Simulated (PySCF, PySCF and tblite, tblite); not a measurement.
# C5H9F: a scan of pseudorotation, part 4 of 4

PySCF and tblite. Atoms count from 0. Earlier steps stand in the parts before.

## 18. Couplings, coordinate held at 288: B3LYP/pcJ-1+6-31G*

The job: settings as JSON, then the geometry in Å.

```
{"job": {"kind": "j", "xc": "B3LYP", "basis": {"default": "6-31G*", "H": "pcJ-1", "F": "pcJ-1"}, "nuclei": ["H", "F"], "every": 4, "pop": false}, "charge": 0, "multiplicity": 1}
F     -2.388863     0.158084     0.660384
C     -1.243201     0.109066    -0.105719
C     -0.269024     1.219737     0.272312
C      1.067014     0.711427    -0.265252
C      1.004424    -0.824320    -0.149394
C     -0.460010    -1.178291     0.150647
H     -1.574512     0.192817    -1.147473
H     -0.246667     1.300631     1.360068
H     -0.551584     2.186116    -0.141262
H      1.175396     1.003293    -1.310633
H      1.908287     1.127772     0.285991
H      1.336706    -1.291233    -1.075651
H      1.654108    -1.182040     0.648378
H     -0.824167    -2.005404    -0.456179
H     -0.589153    -1.447132     1.199548
```

The log of the run:

```text
coarse grid: 12096 points
cycle   1  E = -295.7688674534  dE =  5.931e-01  |g| = 5.777e-01  |ddm| = 3.076e+00
cycle   2  E = -295.7337844345  dE =  3.508e-02  |g| = 7.659e-01  |ddm| = 9.783e-01
cycle   3  E = -295.8361460278  dE = -1.024e-01  |g| = 5.813e-02  |ddm| = 5.309e-01
cycle   4  E = -295.8365416616  dE = -3.956e-04  |g| = 3.533e-02  |ddm| = 6.303e-02
cycle   5  E = -295.8367965090  dE = -2.548e-04  |g| = 5.082e-03  |ddm| = 3.251e-02
cycle   6  E = -295.8368018002  dE = -5.291e-06  |g| = 1.198e-03  |ddm| = 5.824e-03
final grid: 115992 points
cycle   7  E = -295.8085759579  dE = -7.296e-05  |g| = 7.666e-03  |ddm| = 2.355e-02
cycle   8  E = -295.8085628402  dE =  1.312e-05  |g| = 1.113e-02  |ddm| = 1.514e-02
cycle   9  E = -295.8085894807  dE = -2.664e-05  |g| = 9.189e-04  |ddm| = 9.029e-03
cycle  10  E = -295.8085895981  dE = -1.174e-07  |g| = 3.250e-04  |ddm| = 8.059e-04
cycle  11  E = -295.8085896155  dE = -1.734e-08  |g| = 3.868e-05  |ddm| = 2.388e-04
cycle  12  E = -295.8085896158  dE = -3.142e-10  |g| = 1.315e-05  |ddm| = 4.819e-05
converged SCF energy = -295.8085896158

Indirect spin-spin couplings (Hz)
  i      j    bonds     total        FC       PSO       DSO        SD
  0 F    6 H    2     62.163    57.565     8.984    -0.880    -3.507
  0 F    7 H    3     18.656    17.966     1.006     0.274    -0.590
  0 F    8 H    3     -1.414    -2.065     1.413    -0.630    -0.133
  0 F    9 H    4     -1.977    -1.308     0.572    -1.322     0.081
  0 F   10 H    4      1.250     1.755     0.859    -1.354    -0.009
  0 F   11 H    4     -0.383     0.170     0.769    -1.417     0.094
  0 F   12 H    4     -0.369     0.010     0.926    -1.167    -0.138
  0 F   13 H    3     -0.819    -1.299     1.405    -0.756    -0.170
  0 F   14 H    3     23.634    23.252     0.691     0.420    -0.729
  6 H    7 H    3      9.721    10.661     1.743    -2.684         -
  6 H    8 H    3      6.762     6.706    -0.107     0.162         -
  6 H   10 H    4     -1.247    -0.678     1.248    -1.817         -
  6 H   11 H    4     -0.203    -0.125     0.078    -0.156         -
  6 H   12 H    4     -1.272    -0.667     1.320    -1.925         -
  6 H   13 H    3      8.516     8.414    -0.224     0.326         -
  6 H   14 H    3      9.008     9.905     1.699    -2.596         -
  7 H    8 H    2    -12.827   -12.497     1.718    -2.048         -
  7 H    9 H    3     13.594    14.469     1.731    -2.606         -
  7 H   10 H    3      9.947     9.873    -0.101     0.174         -
  7 H   11 H    4     -1.230    -0.621     1.335    -1.944         -
  7 H   12 H    4     -0.319    -0.244     0.044    -0.118         -
  7 H   13 H    4     -0.857    -0.260     1.305    -1.903         -
  7 H   14 H    4      0.538     0.293    -0.635     0.880         -
  8 H    9 H    3      8.284     8.190    -0.084     0.178         -
  8 H   10 H    3      0.203     0.579     0.787    -1.163         -
  8 H   12 H    4     -1.255    -0.669     1.310    -1.896         -
  8 H   13 H    4      0.582     1.148     1.321    -1.887         -
  8 H   14 H    4     -0.983    -0.397     1.290    -1.876         -
  9 H   10 H    2    -13.951   -13.597     1.883    -2.237         -
  9 H   11 H    3     13.296    13.078    -0.327     0.545         -
  9 H   12 H    3      7.983     8.747     1.546    -2.310         -
  9 H   13 H    4     -0.554    -0.199     0.709    -1.063         -
  9 H   14 H    4     -1.215    -0.594     1.365    -1.986         -
 10 H   11 H    3      1.703     2.263     1.153    -1.713         -
 10 H   12 H    3     11.893    11.714    -0.200     0.379         -
 10 H   13 H    4     -1.159    -0.561     1.371    -1.968         -
 10 H   14 H    4     -0.304     0.042     0.684    -1.031         -
 11 H   12 H    2    -14.440   -14.094     1.883    -2.229         -
 11 H   13 H    3     11.374    11.209    -0.231     0.396         -
 11 H   14 H    3      8.659     9.423     1.509    -2.274         -
 12 H   13 H    3      1.900     2.456     1.117    -1.672         -
 12 H   14 H    3     14.606    14.396    -0.385     0.596         -
 13 H   14 H    2    -13.980   -13.666     1.706    -2.019         -
```

Run time: 25 s. Hardware: 1 thread of Arm Neoverse V1, shared host; peak memory 0.85 GiB.

In short: HOMO -8.42 eV, LUMO 1.06 eV; dipole 1.99 D.

## 19. The scan in numbers

The job: settings as JSON, then the geometry in Å.

```
{"job": {"smiles": "FC1CCCC1", "charge": 0, "mult": 1, "motion": "pseudorotation", "what": "5-membered ring", "atoms": [1, 2, 3, 4, 5], "ring": [1, 2, 3, 4, 5], "study": "scan", "drives": [{"terms": [["phase", [1, 2, 3, 4, 5], 1]], "values": [0, 18, 36, 54, 72, 90, 108, 126, 144, 162, 180, 198, 216, 234, 252, 270, 288, 306, 324, 342], "periodic": true}], "seed": 393, "jobs": [{"kind": "nmr", "xc": "BHandHLYP", "basis": "pcSseg-1", "every": 2}, {"kind": "j", "xc": "B3LYP", "basis": {"default": "6-31G*", "H": "pcJ-1", "F": "pcJ-1"}, "nuclei": ["H", "F"], "every": 4}], "xc": "BHandHLYP", "basis": "pcSseg-1", "kind": "scan"}, "charge": 0, "multiplicity": 1}
F     -1.813034     0.202023     1.400859
C     -1.257854     0.061103     0.139864
C     -0.315130     1.234057    -0.148640
C      1.080710     0.684511     0.139509
C      0.990422    -0.752679    -0.366756
C     -0.396358    -1.210268     0.093394
H     -2.113307     0.030319    -0.543096
H     -0.571069     2.093320     0.468804
H     -0.400817     1.518935    -1.197516
H      1.864064     1.257955    -0.352698
H      1.266580     0.688792     1.214213
H      1.046402    -0.764312    -1.456677
H      1.783010    -1.387824     0.024621
H     -0.821986    -1.969173    -0.560541
H     -0.346124    -1.618930     1.103187
```

The log of the run:

```text
coordinate    xTB      DFT (kcal/mol)
     0.10    0.020    0.750
    18.00    0.000        -
    35.90    0.260    0.000
    53.90    0.693        -
    71.90    1.076    0.222
    90.00    1.226        -
   108.10    1.085    0.298
   126.10    0.691        -
   144.10    0.266    0.036
   162.00    0.000        -
   179.90    0.013    0.711
   197.90    0.250        -
   215.90    0.555    1.383
   233.90    0.815        -
   252.00    0.996    1.553
   270.00    1.068        -
   288.00    1.003    1.567
   306.10    0.824        -
   324.10    0.562    1.418
   342.10    0.248        -
```

Shieldings (ppm) of atoms that vary much, hydrogens weighed ten times:

```tsv
coordinate (°)	DFT energy (kcal/mol)	F0	H13	H8	C4	C3
0.1	0.75	375.8	30.22	29.61	158.7	157.0
35.9	0.00	377.6	30.68	29.91	159.2	159.6
71.9	0.22	389.9	30.62	30.36	161.4	162.9
108.1	0.30	388.9	30.34	30.59	162.8	161.3
144.1	0.04	377.4	29.91	30.66	159.6	159.2
179.9	0.71	376.0	29.61	30.24	157.0	158.6
215.9	1.38	389.4	29.79	29.77	159.7	160.9
252.0	1.55	399.0	29.86	29.77	163.7	165.0
288.0	1.57	398.6	29.77	29.86	164.9	163.7
324.1	1.42	388.8	29.76	29.78	160.9	159.7
```

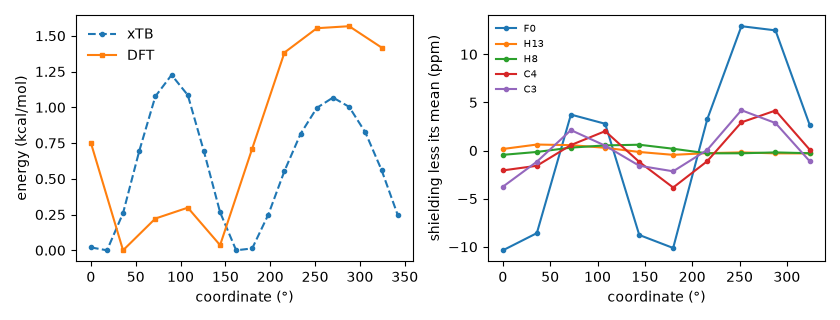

Energy and shieldings along the coordinate.

Couplings (Hz) that vary most:

```tsv
coordinate (°)	F0–H8	F0–H13	F0–H14	F0–H7	H11–H14	H8–H10
0.1	7.2	28.0	29.6	38.8	0.2	0.2
71.9	38.7	37.2	16.0	23.6	0.3	7.7
144.1	36.1	27.7	38.2	19.2	8.2	13.8
215.9	7.8	-0.9	24.4	32.4	14.3	8.1
288.0	-1.4	-0.8	23.6	18.7	8.7	0.2
```

## 20. Outcome

This closing draws on all 4 parts.

| quantity | value |
| --- | --- |
| energy range along the scan | DFT 1.57, xTB 1.23 kcal/mol |
| range of σ(F0) | 375.8 to 399.0 ppm |

**Reading.** The coupling F0–H8 swings from -1.4 to 38.7 Hz along the coordinate. The DFT energy changes by 1.57 kcal/mol over the points computed, against kT of 0.59 kcal/mol at 298 K.
